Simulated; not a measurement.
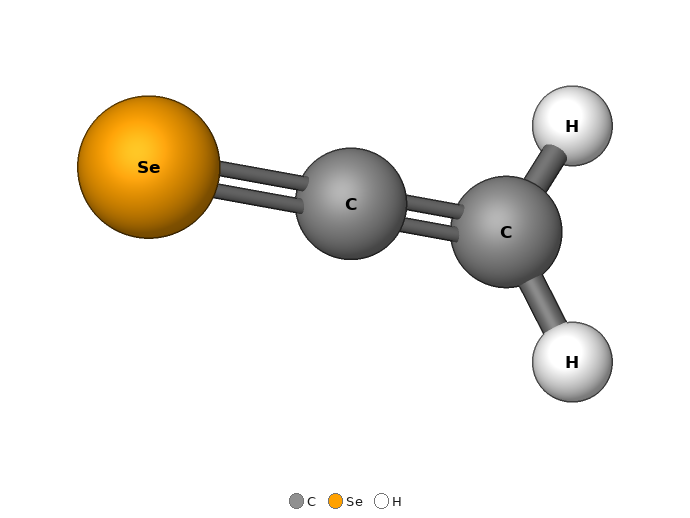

Starting geometry of the run.

The calculation was set up as follows.

```yaml
crystal:
  periodic: [false, false, false]
  atoms:
    - {symbol: C, position_ang: [0.453566, -0.441205, -0.174151]}
    - {symbol: C, position_ang: [-0.451787, 0.429217, 0.164298]}
    - {symbol: Se, position_ang: [-1.631135, 1.563054, 0.605228]}
    - {symbol: H, position_ang: [1.321387, -0.142397, -0.752694]}
    - {symbol: H, position_ang: [0.357870, -1.482270, 0.115919]}
basis:
  gaussian: {orbitals: def2-SVP}
hamiltonian: {xc: {name: r2SCAN}}
md: {timestep: 1 fs, n_steps: 30, ensemble: nvt_langevin, temperature: 1000, initial_velocities: maxwell_boltzmann, friction: 0.01, seed: 951}
```

Command:

```sh
dft run in.yaml --threads 2 --pin off --events-out ev --progress --plain --max-ram 4352MiB
```

Output (its end):

```
mean field -67443.37071511 eV, -2478.4981590218 hartree, gradient 9.9e-6 eV, S^2 0.000000; 1 other end points of the search recorded, 0 dependent functions left out
the calculation of the forces begins
reference -67443.37072194 eV, -2478.4981592726 hartree; 24, 24 occupied and 46, 46 virtual orbitals, 778 factors
md step    30: t =    30.00 fs  T =   589.8 K  F+E_penalty+E_count = -67443.37071511 eV  E_kin = 0.381200 eV  (28 SCF iters)
Total energy: -67443.37072194 eV, -2478.4981592726 hartree
Atom 0 at     0.776027    -0.108254    -0.247365 Å, force    -0.836703     0.224722     0.485399 eV/Å
Atom 1 at    -0.334447     0.457955     0.174759 Å, force     0.093237     1.287352    -0.053720 eV/Å
Atom 2 at    -1.651500     1.474929     0.630200 Å, force     0.526356    -0.812733    -0.169133 eV/Å
Atom 3 at     1.754509     0.329187    -0.321180 Å, force     0.484922     0.928824     0.061647 eV/Å
Atom 4 at     0.822431    -1.147819    -0.434180 Å, force    -0.267813    -1.628164    -0.324193 eV/Å
Dipole moment:     0.202589    -0.101990    -0.054207 e Å
```

The calculation finished and met its thresholds.

Run time: the run behind this (5 atoms in its input) took 49 s of wall time on 2 threads of Arm Neoverse V1. The host was shared, and the program was a development build.
